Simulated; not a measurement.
# CF2 on Si(111), underside capped with H: molecular dynamics

Aim: see how the atoms of the slab or sheet move when hot. The start is relaxed first. Runs: 200 steps of 0.75 fs under a Nosé-Hoover thermostat at 900 K; 100 steps of 0.5 fs at constant energy, with velocities drawn for 1350 K. The slab cell is 3×2, and the adsorbate is set down on it by hand.

All numbers below are computed with an electronic-structure code (DFT PBEsol, plane waves, PAW, scalar-relativistic, no spin polarisation).

### 1 The system as given

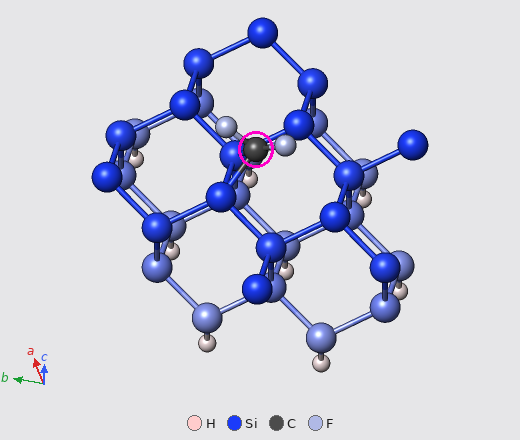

The starting structure, seen from above, slightly tilted (hydrogen pink, silicon blue, carbon dark grey, fluorine light blue). Each atom of the cell is drawn once, at one copy chosen for all pictures, so bonds across the cell's faces may be missing, with copies of the slab's atoms added to fill out the patch; deeper layers are paler. Ringed: C31.

The coordinates stand in the first input below.

### 2 Relaxing the start

Contents of input.yaml:

```yaml
crystal:
  lattice:
    - [11.518769, 0.0, 0.0]
    - [3.83959, 6.650365, 0.0]
    - [0.0, 0.0, 16.418765]
  atoms:
    - { symbol: H, position: [0.1111111, 0.1666667, 0.0609059] }
    - { symbol: H, position: [0.4444444, 0.1666667, 0.0609059] }
    - { symbol: H, position: [0.7777778, 0.1666667, 0.0609059] }
    - { symbol: H, position: [0.1111111, 0.6666667, 0.0609059] }
    - { symbol: H, position: [0.4444444, 0.6666667, 0.0609059] }
    - { symbol: H, position: [0.7777778, 0.6666667, 0.0609059] }
    - { symbol: Si, position: [0.1111111, 0.1666667, 0.1522648] }
    - { symbol: Si, position: [0.4444444, 0.1666667, 0.1522648] }
    - { symbol: Si, position: [0.7777778, 0.1666667, 0.1522648] }
    - { symbol: Si, position: [0.1111111, 0.6666667, 0.1522648] }
    - { symbol: Si, position: [0.4444444, 0.6666667, 0.1522648] }
    - { symbol: Si, position: [0.7777778, 0.6666667, 0.1522648] }
    - { symbol: Si, position: [-0.1111111, 0.3333333, 0.2] }
    - { symbol: Si, position: [0.2222222, 0.3333333, 0.2] }
    - { symbol: Si, position: [0.5555556, 0.3333333, 0.2] }
    - { symbol: Si, position: [-0.1111111, 0.8333333, 0.2] }
    - { symbol: Si, position: [0.2222222, 0.8333333, 0.2] }
    - { symbol: Si, position: [0.5555556, 0.8333333, 0.2] }
    - { symbol: Si, position: [-0.1111111, 0.3333333, 0.3432056] }
    - { symbol: Si, position: [0.2222222, 0.3333333, 0.3432056] }
    - { symbol: Si, position: [0.5555556, 0.3333333, 0.3432056] }
    - { symbol: Si, position: [-0.1111111, 0.8333333, 0.3432056] }
    - { symbol: Si, position: [0.2222222, 0.8333333, 0.3432056] }
    - { symbol: Si, position: [0.5555556, 0.8333333, 0.3432056] }
    - { symbol: Si, position: [0.0, 0.0, 0.3909408] }
    - { symbol: Si, position: [0.3333333, 0.0, 0.3909408] }
    - { symbol: Si, position: [0.6666667, 0.0, 0.3909408] }
    - { symbol: Si, position: [0.0, 0.5, 0.3909408] }
    - { symbol: Si, position: [0.3333333, 0.5, 0.3909408] }
    - { symbol: Si, position: [0.6666667, 0.5, 0.3909408] }
    - { symbol: C, position: [0.1567194, 0.273059, 0.4396655] }
    - { symbol: F, position: [0.1413062, 0.1506759, 0.4871721] }
    - { symbol: F, position: [0.1721326, 0.395442, 0.4871721] }
basis:
  ecutwfc: 420.0
kpoints:
  mp_grid: { grid: [1, 2, 1] }
hamiltonian:
  xc: pbesol
  pseudopotentials: { kind: paw, paw: { folder: soft_1 } }
scf:
  occupations: { method: fermi_dirac, width: 0.05 }
  lower_state_search: "off"
relax:
  f_tol: 0.08
  max_steps: 25
  adjacent_minimum: "off"
  constraints: [{ sites: [0, 1, 2, 3, 4, 5, 6, 7, 8, 9, 10, 11] }]
```

Started as:

```console
$ dft run input.yaml --threads 1 --pin off --max-ram 3072MiB --backend cpu --events-out ev --progress --plain --runs-dir out
```

Log (excerpt; [...] marks lines left out):

```text
Warning: <dir> the record states the generating functional pbe (its physics header spells it `PBE`), which answers neither for hamiltonian.xc's functional nor for the pbesol family's — results may be inconsistent (PPs are generated against a specific XC)
[...]
Warning: RAYON_NUM_THREADS=1 ignored (pool sized by the plan → 1); use --threads N
[...]
Pseudopotentials: kind: paw
Pseudopotential: H, paw, valence charge 1, recommended cutoff 420 eV (normal), <dir>
Pseudopotential: Si, paw, valence charge 4, recommended cutoff 420 eV (normal), <dir>
Pseudopotential: C, paw, valence charge 4, recommended cutoff 420 eV (normal), <dir>
Pseudopotential: F, paw, valence charge 7, recommended cutoff 420 eV (normal), <dir>
Functional definition: PBEsol
[...]
Crystal: 33 atoms, lattice volume = 1257.743 Å³
Basis set: ecut = 420 eV, 24575 PW (Γ), exchange–correlation on 160×108×240 points (8 copies of the dense FFT grid, shifted against one another)
Bands: 93, of which v1, the nominal top of the filled ones, is band 60 counted from 1 (59 counted from 0)
Symmetry: 1 space group operations
Space group: P1 (ITA 1), of the structure as read, at distance tolerance 1.1e-4 Å
k-points: 2
[...]
SCF iter   1: F=—  HF=-16846.809306 eV  |F-HF|=—  |Δ(HF+E_count)|=         —  Δρ=3.81e-2  dr2=1.87e1  ethr=3.10e-3  ⟨swp⟩=9.0  Hψ=1151  notcnv=0  defer=26
[...]
relax step   1: F+E_penalty+E_count = -16841.45764702 eV  Δ(F+E_penalty+E_count) = +0.000e0 eV  max|allowed force component| = 4.129e0 eV/Å  Δτ_max = 0.0000 Å  (11 SCF iters, dr2 threshold 1.00e-4 eV, accepted)
[...]
relax step   2: F+E_penalty+E_count = -16842.95468033 eV  Δ(F+E_penalty+E_count) = -1.497e0 eV  max|allowed force component| = 2.564e0 eV/Å  Δτ_max = 0.1931 Å  (8 SCF iters, dr2 threshold 1.00e-4 eV, accepted)
[...]
```

### 3 The log goes on: start relaxed

Output, continued:

```text
relax step   3: F+E_penalty+E_count = -16843.95754396 eV  Δ(F+E_penalty+E_count) = -1.003e0 eV  max|allowed force component| = 1.751e0 eV/Å  Δτ_max = 0.1902 Å  (7 SCF iters, dr2 threshold 1.00e-4 eV, accepted)
preconditioner: auto → LDOS  [metal: Δε(μ)=0.089 eV  Ē_g=8.282 eV  σ=0.050 eV  W_gap=0.41  n_scr=134 (ndim 8)  ℏωp=11.3 eV  f_vac=0.484  D(μ)=13.72/eV (n_scr^D=58)  β→1.0]
relax step   4: F+E_penalty+E_count = -16844.67131796 eV  Δ(F+E_penalty+E_count) = -7.138e-1 eV  max|allowed force component| = 1.291e0 eV/Å  Δτ_max = 0.1951 Å  (7 SCF iters, dr2 threshold 1.00e-4 eV, accepted)
preconditioner: auto → LDOS  [metal: Δε(μ)=0.059 eV  Ē_g=8.278 eV  σ=0.050 eV  W_gap=0.28  n_scr=134 (ndim 8)  ℏωp=11.3 eV  f_vac=0.483  D(μ)=13.33/eV (n_scr^D=58)  β→1.0]
relax step   5: F+E_penalty+E_count = -16845.20136178 eV  Δ(F+E_penalty+E_count) = -5.300e-1 eV  max|allowed force component| = 8.741e-1 eV/Å  Δτ_max = 0.1955 Å  (7 SCF iters, dr2 threshold 1.00e-4 eV, accepted)
preconditioner: auto → LDOS  [metal: Δε(μ)=0.038 eV  Ē_g=8.266 eV  σ=0.050 eV  W_gap=0.19  n_scr=134 (ndim 8)  ℏωp=11.3 eV  f_vac=0.482  D(μ)=13.35/eV (n_scr^D=58)  β→1.0]
relax step   6: F+E_penalty+E_count = -16845.40897229 eV  Δ(F+E_penalty+E_count) = -2.076e-1 eV  max|allowed force component| = 8.004e-1 eV/Å  Δτ_max = 0.1942 Å  (8 SCF iters, dr2 threshold 1.00e-4 eV, accepted)
preconditioner: auto → LDOS  [metal: Δε(μ)=0.054 eV  Ē_g=8.258 eV  σ=0.050 eV  W_gap=0.26  n_scr=134 (ndim 8)  ℏωp=11.3 eV  f_vac=0.482  D(μ)=12.58/eV (n_scr^D=52)  β→1.0]
relax step   7: F+E_penalty+E_count = -16845.56152359 eV  Δ(F+E_penalty+E_count) = -1.526e-1 eV  max|allowed force component| = 5.770e-1 eV/Å  Δτ_max = 0.1950 Å  (7 SCF iters, dr2 threshold 1.00e-4 eV, accepted)
preconditioner: auto → LDOS  [metal: Δε(μ)=0.097 eV  Ē_g=8.255 eV  σ=0.050 eV  W_gap=0.45  n_scr=134 (ndim 8)  ℏωp=11.3 eV  f_vac=0.481  D(μ)=9.92/eV (n_scr^D=34)  β→1.0]
relax step   8: F+E_penalty+E_count = -16845.64242672 eV  Δ(F+E_penalty+E_count) = -8.090e-2 eV  max|allowed force component| = 2.583e-1 eV/Å  Δτ_max = 0.1950 Å  (7 SCF iters, dr2 threshold 1.00e-4 eV, accepted)
preconditioner: auto → LDOS  [insulator: Δε(μ)=0.161 eV  Ē_g=8.277 eV  σ=0.050 eV  W_gap=0.67  n_scr=134 (ndim 8)  ℏωp=11.3 eV  f_vac=0.484  D(μ)=6.43/eV (n_scr^D=18)  ε∞_Penn≈2.9  β→1.0]
relax step   9: F+E_penalty+E_count = -16845.70315363 eV  Δ(F+E_penalty+E_count) = -6.073e-2 eV  max|allowed force component| = 1.406e-1 eV/Å  Δτ_max = 0.2000 Å  (7 SCF iters, dr2 threshold 1.34e-5 eV, accepted)
preconditioner: auto → LDOS  [insulator: Δε(μ)=0.197 eV  Ē_g=8.289 eV  σ=0.050 eV  W_gap=0.75  n_scr=134 (ndim 8)  ℏωp=11.3 eV  f_vac=0.484  D(μ)=5.28/eV (n_scr^D=12)  ε∞_Penn≈2.9  β→1.0]
relax step  10: F+E_penalty+E_count = -16845.72219094 eV  Δ(F+E_penalty+E_count) = -1.904e-2 eV  max|allowed force component| = 1.408e-1 eV/Å  Δτ_max = 0.2000 Å  (10 SCF iters, accepted)
preconditioner: auto → LDOS  [insulator: Δε(μ)=0.205 eV  Ē_g=8.290 eV  σ=0.050 eV  W_gap=0.77  n_scr=134 (ndim 8)  ℏωp=11.3 eV  f_vac=0.484  D(μ)=5.65/eV (n_scr^D=12)  ε∞_Penn≈2.9  β→1.0]
relax step  11: F+E_penalty+E_count = -16845.73510672 eV  Δ(F+E_penalty+E_count) = -1.292e-2 eV  max|allowed force component| = 7.276e-2 eV/Å  Δτ_max = 0.0547 Å  (8 SCF iters, accepted)
Free energy (F): -16845.735107 eV
Harris-Foulkes:  -16845.735107 eV  (|F-HF|=1.35e-8)
Internal energy: -16845.683189 eV  (E = F + TS)
E sigma→0 (E₀):  -16845.709148 eV
Entropy (-TS):   -0.051918 eV (-1.573 meV/atom)
Fermi energy:    -0.081407 eV
--- Per-component energies (eV) ---
  E_band       = -748.761118
  E_kinetic    = 1523.575304
  E_local      = -16862.101491  (includes V_loc(G=0)·N_el)
  E_nonlocal   = 752.053617
  E_hartree    = 7742.719672
  E_xc         = -1581.829043
  E_vxc        = -1453.999260  (∫ρ·V_xc dr)
  E_paw        = -12439.950923  (= ΣΔE_a)
  E_vpaw       = -193.722351  (= ΣTr[D̂ρ^β])
  E_aug_tail   = -0.003280  (compensation charges beyond the density's cutoff)
  E_ewald      = 4018.989512
  E_core_change = 0.863443  (= ΣΔE_core)
  E_smearing   = -0.051918  (= −TS)
  E_closure    = 0.000000  (closes the sum)
  Σ components = -16845.735107   (vs F -16845.735107, Δ=0.00e0)
--- Forces (eV/Å), atoms counted from 1 ---
  atom   1  H     -0.13853281    -0.02920839    -0.17586752
  atom   2  H      0.19362316    -0.12246166    -0.18745498
  atom   3  H     -0.02767876    -0.10376941    -0.11469065
  atom   4  H     -0.07816239     0.28667364    -0.18826184
  atom   5  H      0.09727316    -0.04412292    -0.10720370
  atom   6  H     -0.09094839     0.13138016    -0.11304955
  atom   7  Si    -0.34174003    -0.17869776    -0.42290729
  atom   8  Si     0.43800906    -0.37246980    -0.11728016
  atom   9  Si    -0.12367862    -0.27799651     0.68993650
  atom  10  Si    -0.13122157     0.47563428    -0.12030592
  atom  11  Si     0.32439981     0.02924407     0.36819664
[...]
  atom  12  Si    -0.07554440     0.20603793     0.58600046
  atom  13  Si    -0.00217941    -0.01533629    -0.00720633
  atom  14  Si     0.01281805    -0.00134707    -0.01216375
  atom  15  Si     0.00796121     0.00208743    -0.00578113
  atom  16  Si     0.02528129     0.01993325    -0.07276297
  atom  17  Si     0.00169218     0.00496728     0.01765285
  atom  18  Si    -0.03007548    -0.01418942     0.00301890
  atom  19  Si    -0.01241542    -0.02089670    -0.03104402
  atom  20  Si     0.01288040    -0.00431244    -0.03827087
  atom  21  Si     0.00022820    -0.00650136    -0.00603277
  atom  22  Si     0.00113312     0.02393858     0.03408456
  atom  23  Si    -0.03762922     0.03462277    -0.05265417
  atom  24  Si     0.02178054    -0.00527244    -0.02455879
  atom  25  Si    -0.00877596     0.01163241     0.02341132
  atom  26  Si    -0.01680375     0.01397162    -0.00569993
  atom  27  Si     0.03632842    -0.01061057     0.03591080
  atom  28  Si    -0.01439442    -0.00327724     0.02992497
  atom  29  Si    -0.02055868    -0.01349076     0.01476621
  atom  30  Si    -0.01256345     0.01490432    -0.00878530
  atom  31  C      0.01074525    -0.04352071    -0.01200183
  atom  32  F     -0.04644483    -0.02372875    -0.00764519
  atom  33  F      0.02509625     0.03618182     0.02865810
  max |Σ_I F_I| component: 9.75e-5 eV/Å
--- Relaxed structure (11 steps of the walk, 11 accepted, 0 SCFs on fresh bases) ---
  F+E_penalty+E_count = -16845.73510672 eV   max|allowed force component| = 7.276e-2 eV/Å
  atoms:
    - { symbol: H, position: [0.11111110000000002, 0.1666667, 0.0609059] }
    - { symbol: H, position: [0.4444444000000001, 0.1666667, 0.0609059] }
    - { symbol: H, position: [0.7777777999999999, 0.1666667, 0.0609059] }
    - { symbol: H, position: [0.11111109999999999, 0.6666667, 0.0609059] }
    - { symbol: H, position: [0.4444444000000001, 0.6666667, 0.0609059] }
    - { symbol: H, position: [0.7777777999999999, 0.6666667, 0.0609059] }
    - { symbol: Si, position: [0.11111110000000002, 0.1666667, 0.1522648] }
    - { symbol: Si, position: [0.4444444000000001, 0.1666667, 0.1522648] }
    - { symbol: Si, position: [0.7777777999999999, 0.1666667, 0.1522648] }
    - { symbol: Si, position: [0.11111109999999999, 0.6666667, 0.1522648] }
    - { symbol: Si, position: [0.4444444000000001, 0.6666667, 0.1522648] }
    - { symbol: Si, position: [0.7777777999999999, 0.6666667, 0.1522648] }
    - { symbol: Si, position: [-0.11110074053981286, 0.33413448737970575, 0.19667819149118823] }
    - { symbol: Si, position: [0.2224241269176222, 0.3336554608044834, 0.18358873303366685] }
    - { symbol: Si, position: [0.5532062273536895, 0.33558130458643426, 0.20149154721574503] }
    - { symbol: Si, position: [-0.1090854255440839, 0.8305395508357929, 0.20702146257274434] }
    - { symbol: Si, position: [0.223411965241056, 0.8319911584697567, 0.19534910638300412] }
    - { symbol: Si, position: [0.5531940437633702, 0.833841339576554, 0.20449481193628488] }
    - { symbol: Si, position: [-0.10578059572826819, 0.3254309326730877, 0.3407303291440077] }
    - { symbol: Si, position: [0.22643556361048306, 0.34860022063396195, 0.31980078882629] }
    - { symbol: Si, position: [0.5743085295521795, 0.3048230297804327, 0.3475670132374398] }
    - { symbol: Si, position: [-0.12483210852888202, 0.8047782869196077, 0.3558904362486725] }
    - { symbol: Si, position: [0.21355681549440236, 0.853123891534017, 0.33853842338800766] }
    - { symbol: Si, position: [0.5389598052281876, 0.8628777957176449, 0.3530232024826778] }
    - { symbol: Si, position: [-0.01512913751147797, -0.01918029860870506, 0.33858663906251857] }
    - { symbol: Si, position: [0.3018518327191706, 0.05047828361420998, 0.3887469749341023] }
    - { symbol: Si, position: [0.660540112142927, -0.005296316533175547, 0.42029485545229345] }
    - { symbol: Si, position: [0.028417826086687636, 0.45102485404704623, 0.3899141639441767] }
    - { symbol: Si, position: [0.34436627894065075, 0.508494767431132, 0.35025117092620406] }
    - { symbol: Si, position: [0.6640221494842947, 0.5131559802388264, 0.35561888370345646] }
    - { symbol: C, position: [0.1620921564981167, 0.24161071132036752, 0.47253139269248146] }
    - { symbol: F, position: [0.11084172938192616, 0.15845663962710735, 0.523507733437056] }
    - { symbol: F, position: [0.2155637273456156, 0.3285941433761759, 0.5208546865531825] }
```

Wall time 3.3 min (1 thread of Arm Neoverse V1, shared host); peak memory 1.2 GiB.

Relaxation path:

| step | energy from step 1 (eV/cell) | largest force component (eV/Å) |
| --- | --- | --- |
| 1 | 0.0000 | 4.1290 |
| 2 | -1.4970 | 2.5639 |
| 3 | -2.4999 | 1.7512 |
| 4 | -3.2137 | 1.2909 |
| 5 | -3.7437 | 0.8741 |
| 6 | -3.9513 | 0.8004 |
| 7 | -4.1039 | 0.5770 |
| 8 | -4.1848 | 0.2583 |
| 9 | -4.2455 | 0.1406 |
| 10 | -4.2645 | 0.1408 |
| 11 | -4.2775 | 0.0728 |

Step 1 is the start. 12 atoms are held fixed.

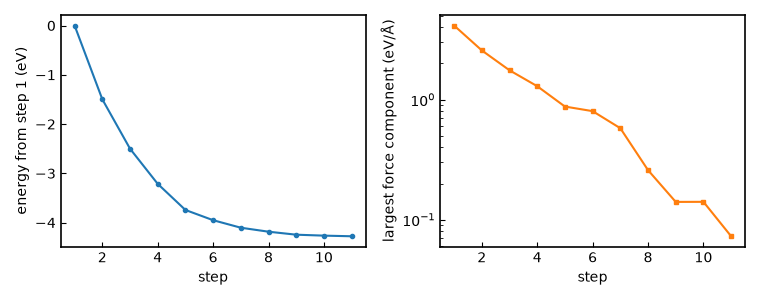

How energy and force went from step to step.

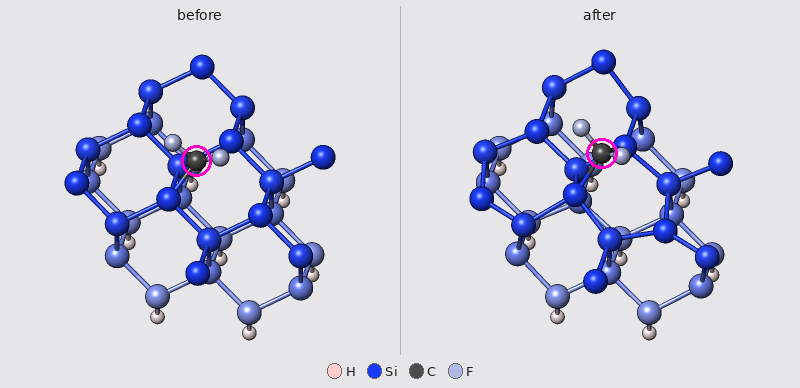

The structure before (left) and after (right), drawn at the same scale. Each atom of the cell is drawn once, at one copy chosen for all pictures, so bonds across the cell's faces may be missing, with copies of the slab's atoms added to fill out the patch; deeper layers are paler.

Largest move: Si25, 0.90 Å.

### 4 Run 1

200 steps of 0.75 fs under a Nosé-Hoover thermostat at 900 K, from the relaxed start.

Contents of input.yaml:

```yaml
crystal:
  lattice:
    - [11.518769, 0.0, 0.0]
    - [3.83959, 6.650365, 0.0]
    - [0.0, 0.0, 16.418765]
  atoms:
    - { symbol: H, position: [0.1111111, 0.1666667, 0.0609059] }
    - { symbol: H, position: [0.4444444, 0.1666667, 0.0609059] }
    - { symbol: H, position: [0.7777778, 0.1666667, 0.0609059] }
    - { symbol: H, position: [0.1111111, 0.6666667, 0.0609059] }
    - { symbol: H, position: [0.4444444, 0.6666667, 0.0609059] }
    - { symbol: H, position: [0.7777778, 0.6666667, 0.0609059] }
    - { symbol: Si, position: [0.1111111, 0.1666667, 0.1522648] }
    - { symbol: Si, position: [0.4444444, 0.1666667, 0.1522648] }
    - { symbol: Si, position: [0.7777778, 0.1666667, 0.1522648] }
    - { symbol: Si, position: [0.1111111, 0.6666667, 0.1522648] }
    - { symbol: Si, position: [0.4444444, 0.6666667, 0.1522648] }
    - { symbol: Si, position: [0.7777778, 0.6666667, 0.1522648] }
    - { symbol: Si, position: [-0.11110074, 0.33413449, 0.19667819] }
    - { symbol: Si, position: [0.22242413, 0.33365546, 0.18358873] }
    - { symbol: Si, position: [0.55320623, 0.3355813, 0.20149155] }
    - { symbol: Si, position: [-0.10908543, 0.83053955, 0.20702146] }
    - { symbol: Si, position: [0.22341197, 0.83199116, 0.19534911] }
    - { symbol: Si, position: [0.55319404, 0.83384134, 0.20449481] }
    - { symbol: Si, position: [-0.1057806, 0.32543093, 0.34073033] }
    - { symbol: Si, position: [0.22643556, 0.34860022, 0.31980079] }
    - { symbol: Si, position: [0.57430853, 0.30482303, 0.34756701] }
    - { symbol: Si, position: [-0.12483211, 0.80477829, 0.35589044] }
    - { symbol: Si, position: [0.21355682, 0.85312389, 0.33853842] }
    - { symbol: Si, position: [0.53895981, 0.8628778, 0.3530232] }
    - { symbol: Si, position: [-0.01512914, -0.0191803, 0.33858664] }
    - { symbol: Si, position: [0.30185183, 0.05047828, 0.38874697] }
    - { symbol: Si, position: [0.66054011, -0.00529632, 0.42029486] }
    - { symbol: Si, position: [0.02841783, 0.45102485, 0.38991416] }
    - { symbol: Si, position: [0.34436628, 0.50849477, 0.35025117] }
    - { symbol: Si, position: [0.66402215, 0.51315598, 0.35561888] }
    - { symbol: C, position: [0.16209216, 0.24161071, 0.47253139] }
    - { symbol: F, position: [0.11084173, 0.15845664, 0.52350773] }
    - { symbol: F, position: [0.21556373, 0.32859414, 0.52085469] }
basis:
  ecutwfc: 150.0
kpoints:
  mp_grid: { grid: [1, 2, 1] }
hamiltonian:
  xc: pbesol
  pseudopotentials: { kind: paw, paw: { folder: soft_1 } }
scf:
  occupations: { method: fermi_dirac, width: 0.05 }
  lower_state_search: "off"
  max_iter: 68
md:
  timestep: 0.75
  n_steps: 200
  ensemble: nvt_nose_hoover
  temperature: 900.0
  initial_velocities: maxwell_boltzmann
  seed: 599331
  nose_hoover: { tau: 200.0, chain_length: 1 }
  constraints: [{ sites: [0, 1, 2, 3, 4, 5, 6, 7, 8, 9, 10, 11] }]
```

Started as:

```console
$ dft run input.yaml --threads 1 --pin off --max-ram 3072MiB --backend cpu --events-out ev --progress --plain --runs-dir out
```

Log (excerpt; [...] marks lines left out):

```text
Warning: md: disabling space-group detection — thermal motion breaks the input geometry's symmetry, so no spatial operation reduces the k-mesh or symmetrises the density; time reversal is kept, so that k and −k are solved as one point where they differ and the mesh holds both, and exact [...]
Warning: basis.ecutwfc = 150 eV is below the records' recommended 420 eV, and the density's cutoff is lower with it unless basis.ecutrho_ratio is high enough to keep the records' density cutoff: compare with a run at a higher cutoff
Warning: <dir> the record states the generating functional pbe (its physics header spells it `PBE`), which answers neither for hamiltonian.xc's functional nor for the pbesol family's — results may be inconsistent (PPs are generated against a specific XC)
[...]
Warning: RAYON_NUM_THREADS=1 ignored (pool sized by the plan → 1); use --threads N
[...]
md step     5: t =     3.75 fs  T =   979.9 K  F+E_penalty+E_count = -16778.63763346 eV  E_kin = 2.659772 eV  conserved = -16775.97784318 eV  (5 SCF iters)
[...]
md step    10: t =     7.50 fs  T =   853.6 K  F+E_penalty+E_count = -16778.29377997 eV  E_kin = 2.317126 eV  conserved = -16775.97649410 eV  (9 SCF iters)
[...]
md step    15: t =    11.25 fs  T =   815.3 K  F+E_penalty+E_count = -16778.19822793 eV  E_kin = 2.213187 eV  conserved = -16775.98481498 eV  (4 SCF iters)
[...]
md step    20: t =    15.00 fs  T =   473.9 K  F+E_penalty+E_count = -16777.25599005 eV  E_kin = 1.286486 eV  conserved = -16775.96940061 eV  (9 SCF iters)
md step    21: t =    15.75 fs  T =   463.7 K  F+E_penalty+E_count = -16777.23027102 eV  E_kin = 1.258679 eV  conserved = -16775.97154588 eV  (5 SCF iters)
md step    22: t =    16.50 fs  T =   493.4 K  F+E_penalty+E_count = -16777.31626216 eV  E_kin = 1.339433 eV  conserved = -16775.97686014 eV  (4 SCF iters)
```

### 5 More of the same log: dynamics from the start

The log, continued (excerpt; [...] marks lines left out):

```text
md step    23: t =    17.25 fs  T =   534.7 K  F+E_penalty+E_count = -16777.43246532 eV  E_kin = 1.451324 eV  conserved = -16775.98127167 eV  (4 SCF iters)
[...]
md step    39: t =    29.25 fs  T =   400.3 K  F+E_penalty+E_count = -16777.05714036 eV  E_kin = 1.086696 eV  conserved = -16775.97409790 eV  (4 SCF iters)
[...]
  atom   5  H      0.18561849     0.00437051    -0.18282394
  atom   6  H      0.11370945     0.31290553    -0.17237364
  atom   7  Si    -1.39915376     0.04378847    -0.06721975
  atom   8  Si    -0.10433366    -0.35877739     0.47666808
[...]
--- Band table (eV) ---
[...]
--- MD trajectory: 200 steps, t = 0.0 → 150.0 fs ---
  final state: T = 744.0 K   F+E_penalty+E_count = -16777.69722466 eV   E_kin = 2.019559 eV
  conserved energy: peak-to-peak 2.039e-2 eV (6.178e-4 eV/atom) over 150.0 fs
```

Wall time 9.5 min (1 thread of Arm Neoverse V1, shared host); peak memory 0.51 GiB.

(Continued in part 2 of 3.)
